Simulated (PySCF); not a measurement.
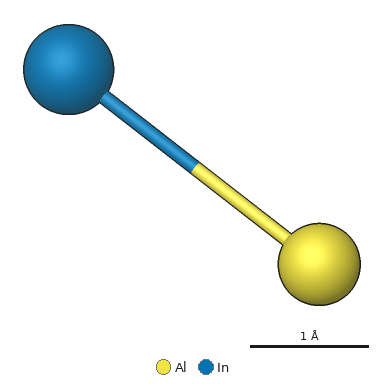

A diatomic species, drawn at its PBE/def2-SVPD (UKS) bond length. The species has charge −1 and is a spin quartet. Singly occupied orbitals: π↑↑ σ↑. Program: PySCF 2.14.0; Al def2-SVPD, In def2-SVPD with ECP28; scalar-relativistic core potentials.

Give the equilibrium distance, the harmonic wavenumber and the dissociation energy to ground-configuration atoms with CCSD/def2-SVPD (UHF); HF/def2-SVPD (UHF); PBE/def2-SVPD (UKS); PBE0/def2-SVPD (UKS); SCS-MP2/def2-SVPD (UHF).

The species is AlIn(-).

```tsv
level	r_e (Å)	ω_e (cm⁻¹)	D_e (eV)
CCSD/def2-SVPD (UHF)	2.707	249	2.42
HF/def2-SVPD (UHF)	2.724	247	1.80
PBE/def2-SVPD (UKS)	2.723	230	2.81
PBE0/def2-SVPD (UKS)	2.694	245	2.67
SCS-MP2/def2-SVPD (UHF)	2.673	267	2.37
```
